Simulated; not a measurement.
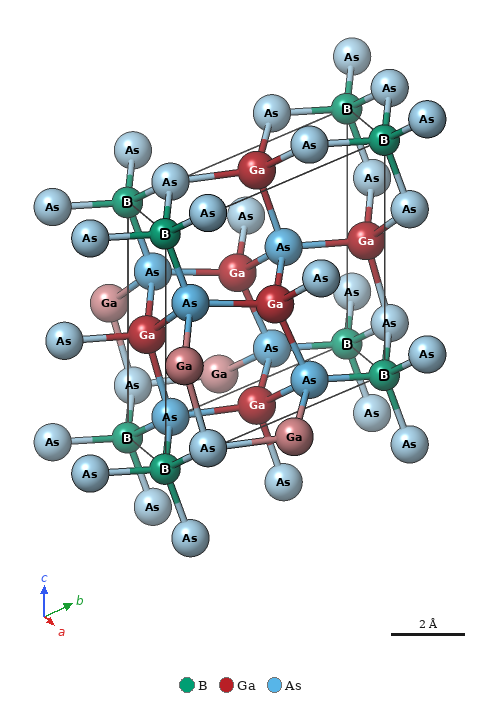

Fig. 1: The input geometry (ball-and-stick view of the cell of the calculation, seen slightly off an axis; neighbours outside the cell are drawn fainter).

# Single-point calculation, with input and output: Ga$_{3}$BAs$_{4}$

- system: Ga$_{3}$BAs$_{4}$ (Amm2, 8 atoms in the cell)
- method: DFT, r2SCAN, plane waves, PAW

The structure was built on a prototype by a generator; it need not be a known phase. The run did not end well. The geometry comes from this level: r2SCAN.

## Input
```yaml
crystal:
  lattice:
    - [3.8536563596, 0.0, 0.0]
    - [0.0, 3.857544023, 5.4810141106]
    - [0.0, -3.857544023, 5.4810141106]
  atoms:
    - { symbol: B, position: [0.0, -0.0028238372, -0.0028238372] }
    - { symbol: Ga, position: [0.5, 0.0001522162, 0.5011062127] }
    - { symbol: Ga, position: [0.5, 0.5011062127, 0.0001522162] }
    - { symbol: Ga, position: [0.0, 0.4987147692, 0.4987147692] }
    - { symbol: As, position: [0.5, 0.108137003, 0.108137003] }
    - { symbol: As, position: [0.0, 0.1136068004, 0.6566694194] }
    - { symbol: As, position: [0.0, 0.6566694194, 0.1136068004] }
    - { symbol: As, position: [0.5, 0.6244374163, 0.6244374163] }
kpoints:
  mp_grid: { grid: [6, 4, 4] }
hamiltonian:
  xc: r2scan
scf:
  occupations: { method: fixed }
dielectric: {}
```

Hardware: 4 threads of Intel Xeon @ 2.50GHz (Skylake/Cascade Lake), 189 GiB of memory available, shared host.

Run as:
```bash
dft run input.yaml --threads 4 --pin off --max-ram 6451MiB --backend cpu --events-out ev --progress --plain --runs-dir out
```

## Log
```
Engine: dft, x86_64-unknown-linux-gnu
Pseudopotentials: kind: paw
Pseudopotential: B, paw, valence charge 3, recommended cutoff 500 eV (meta_gga), B.paw
Pseudopotential: Ga, paw, valence charge 13, recommended cutoff 500 eV (meta_gga), Ga.paw
Pseudopotential: As, paw, valence charge 15, recommended cutoff 500 eV (meta_gga), As.paw
Functional definition: r2SCAN
  parameter k0 = 0.174
  parameter k1 = 0.065
  parameter a1 = 4.9479
  exchange = r2scan_x(k0 = k0, k1 = k1, a1 = a1)
  correlation = r2scan_c
Crystal: 8 atoms, lattice volume = 162.958 Å³
Basis set: ecut = 500 eV, 4151 PW (Γ), exchange–correlation on 120×200×200 points (64 copies of the dense FFT grid, shifted against one another)
Bands: 62, of which v1, the nominal top of the filled ones, is band 51 counted from 1 (50 counted from 0)
Symmetry: 4 space group operations
k-points: 52 of 96 (irreducible under 1 space group operation, time reversal used)
Non-local potential: B, projectors of the file, l = 0: 2, l = 1: 2, l = 2: 1
Non-local potential: Ga, projectors of the file, l = 0: 2, l = 1: 2, l = 2: 3, l = 3: 1
Non-local potential: As, projectors of the file, l = 0: 2, l = 1: 2, l = 2: 3, l = 3: 1
PAW form: soft (Blöchl's): semilocal exchange-correlation on the pseudo side does not see the compensation charge
PAW frozen core: B, regenerated for the run's functional (the file was generated under x = pbe(κ = 0.804, μ = 0.2195149727645171), c = pbe(β = 0.06672455060314922))
PAW frozen core: Ga, regenerated for the run's functional (the file was generated under x = pbe(κ = 0.804, μ = 0.2195149727645171), c = pbe(β = 0.06672455060314922))
PAW frozen core: As, regenerated for the run's functional (the file was generated under x = pbe(κ = 0.804, μ = 0.2195149727645171), c = pbe(β = 0.06672455060314922))
PAW one-centre angular grid: B, 302 points (default); XC on 160 Gauss nodes
PAW one-centre angular grid: Ga, 590 points (default); XC on 160 Gauss nodes
PAW one-centre angular grid: As, 590 points (default); XC on 160 Gauss nodes
Initial density: superposition of atomic densities (neutral atoms: chi_scale 0, normalization atom), corrected by the library's trained network
Initial wavefunctions: pseudopotential atomic-orbital guess
Functional: x = r2scan, c = r2scan; τ floored in thin density (d = 2e-4 eV/Å³)
SCF iter   1: F=—  HF=-30987.411067 eV  |F-HF|=—  |Δ(HF+E_count)|=         —  Δρ=8.30e-3  dr2=9.94e-2  dr2_τ=5.70e-2  ethr=1.77e-3  ⟨swp⟩=5.0  Hψ=10028  notcnv=0  defer=460
preconditioner: auto → Resta (q_TF=auto, 2.523 Å⁻¹)  ε∞=3.4  [insulator: Δε(μ)=0.545 eV  Ē_g=14.704 eV  n_scr=48 (ndim 8)  ℏωp=22.9 eV  f_vac=0.053  ε∞_Penn≈3.4]
SCF iter   2: F=—  HF=-30987.445961 eV  |F-HF|=—  |Δ(HF+E_count)|=   3.49e-2  Δρ=2.14e-3  dr2=6.44e-3  dr2_τ=4.02e-4  ethr=9.74e-5  ⟨swp⟩=3.0  Hψ=6617  notcnv=0  defer=468
SCF iter   3: F=—  HF=-30987.444558 eV  |F-HF|=—  |Δ(HF+E_count)|=   1.40e-3  Δρ=1.68e-3  dr2=2.35e-3  dr2_τ=3.39e-5  ethr=6.31e-6  ⟨swp⟩=2.0  Hψ=4693  notcnv=0  defer=468
SCF iter   4: F=—  HF=-30987.444705 eV  |F-HF|=—  |Δ(HF+E_count)|=   1.47e-4  Δρ=6.47e-4  dr2=5.59e-4  dr2_τ=5.75e-6  ethr=2.31e-6  ⟨swp⟩=2.0  Hψ=4507  notcnv=0  defer=468
SCF iter   5: F=—  HF=-30987.444678 eV  |F-HF|=—  |Δ(HF+E_count)|=   2.75e-5  Δρ=1.76e-4  dr2=4.08e-5  dr2_τ=4.59e-7  ethr=5.48e-7  ⟨swp⟩=3.0  Hψ=5718  notcnv=0  defer=466
SCF iter   6: F=—  HF=-30987.444690 eV  |F-HF|=—  |Δ(HF+E_count)|=   1.21e-5  Δρ=4.79e-5  dr2=4.22e-6  dr2_τ=5.99e-8  ethr=4.00e-8  ⟨swp⟩=2.0  Hψ=3608  notcnv=0  defer=255
SCF iter   7: F=—  HF=-30987.444723 eV  |F-HF|=—  |Δ(HF+E_count)|=   3.35e-5  Δρ=1.14e-5  dr2=3.27e-7  dr2_τ=3.02e-9  ethr=4.13e-9  ⟨swp⟩=2.4  Hψ=5502  notcnv=0  defer=249
SCF iter   8: F=—  HF=-30987.444724 eV  |F-HF|=—  |Δ(HF+E_count)|=   1.23e-7  Δρ=2.85e-6  dr2=1.73e-8  dr2_τ=2.05e-10  ethr=3.21e-10  ⟨swp⟩=2.0  Hψ=5627  notcnv=0  defer=249
SCF iter   9: F=—  HF=-30987.444724 eV  |F-HF|=—  |Δ(HF+E_count)|=   5.01e-9  Δρ=1.72e-6  dr2=3.85e-9  dr2_τ=5.28e-11  ethr=1.69e-11  ⟨swp⟩=2.0  Hψ=5627  notcnv=0  defer=249
SCF iter  10: F=—  HF=-30987.444724 eV  |F-HF|=—  |Δ(HF+E_count)|=   2.70e-9  Δρ=5.38e-7  dr2=4.39e-10  dr2_τ=8.34e-12  ethr=3.78e-12  ⟨swp⟩=2.0  Hψ=5627  notcnv=0  defer=249
SCF iter  11: F=—  HF=-30987.444724 eV  |F-HF|=—  |Δ(HF+E_count)|=  2.07e-10  Δρ=2.05e-7  dr2=6.52e-11  dr2_τ=1.09e-12  ethr=1.00e-12  ⟨swp⟩=9.5  Hψ=13801  notcnv=0
SCF iter  12: F=-30987.444724 eV  HF=-30987.444724 eV  |F-HF|=7.28e-12  |Δ(HF+E_count)|=  2.55e-11  Δρ=6.62e-8  dr2=5.85e-12  dr2_τ=1.24e-13  ethr=1.00e-12  ⟨swp⟩=3.0  Hψ=8643  notcnv=0
SCF 1 converged in 12 iterations: F = -30987.444724 eV  dr2 = 5.85e-12
  greatest PAW one-centre occupation: 0.999 electrons in one spin orbital (limit 2), on the As atom at site 4 (counted from 0), in its partial waves of l = 2
```

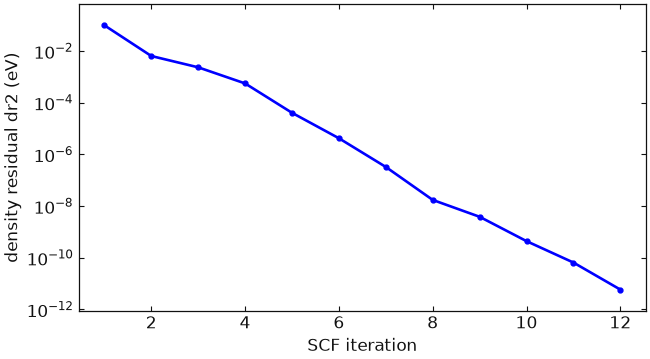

Fig. 2: Convergence of the self-consistent field: density residual dr2 against the SCF iteration. The run ended after 12 iterations.

```
NSCF: frozen V_eff on 2 k-points
DFPT response loops at Γ: preconditioner auto → Resta (q_TF=auto, 2.523 Å⁻¹)  ε∞=11.4 (no band partly filled); β = 1.00, the filter's whole step (`scf.mixing.beta` (0.50) is not read by the response loops at its default; to damp them type it under 1.00, their step now; it binds the ground state too); Broyden in place of MSR1
```

## What the run reported

| quantity | value |
| --- | --- |
| outcome | stopped at the time limit |
| space group (tolerance 0.01 Å) | Amm2 (38) |
| wall time | 4.6 min (CPU time 16 min) |
| peak memory | 3.7 GiB |

## Diagnosis

The run was cut off by its time limit, so the output is incomplete.
